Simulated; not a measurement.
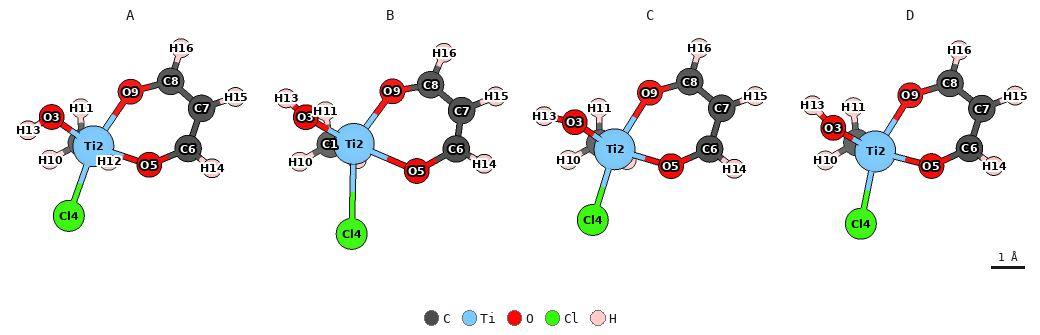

4 geometries from one relaxation of C4H7ClO3Ti (coarse preliminary run), in shuffled order. A ball-and-stick model, seen at a tilt.

The start comes from a force field.

All numbers below come from RKS PBE-D4/def2-SVP. Set-up: force threshold 0.03 eV/Å; at most 200 steps.

### Order the frames from highest to lowest energy.

B, D, C, A. They are steps 0, 6, 17, 33, at +3.175 eV, +0.077 eV, +0.052 eV relative to the last. After 27 accepted moves (33 points after the start) the energy has fallen by 3.175 eV. The largest force component goes from 6.3 to 0.015 eV/Å. The line search rejected the trial steps at points 5, 9, 20, 23, 26, 29 of the run, counted from 0. The atom that moves furthest after the best rigid fit is H13 (1.20 Å). Largest moves by element: H 1.20 Å, Cl 1.04 Å, O 0.38 Å, C 0.34 Å, Ti 0.12 Å. Near-neighbour distances that change, for instance: Ti2–Cl4 2.784 → 2.246 Å, Ti2–O5 2.335 → 2.007 Å, C1–Ti2 2.320 → 2.095 Å, Ti2–O3 2.001 → 1.781 Å. Bond angles that change, for instance: Cl4–Ti2–O9 138.5° → 163.1°, O3–Ti2–Cl4 119.0° → 102.0°, Cl4–Ti2–O5 75.9° → 89.6°. Among other motions, torsion angles change about Ti2–O3 by about 120°.

The run behind this (16 atoms in its input) took 49 s on one NVIDIA H100 GPU, with 4 threads of AMD EPYC 7R13. The command was `dft run in.yaml --threads 4 --pin off --events-out ev --progress --plain --max-ram 66560MiB --backend cuda --devices 0, --max-vram 37GiB`. The host and GPU were shared, and the program was a development build.
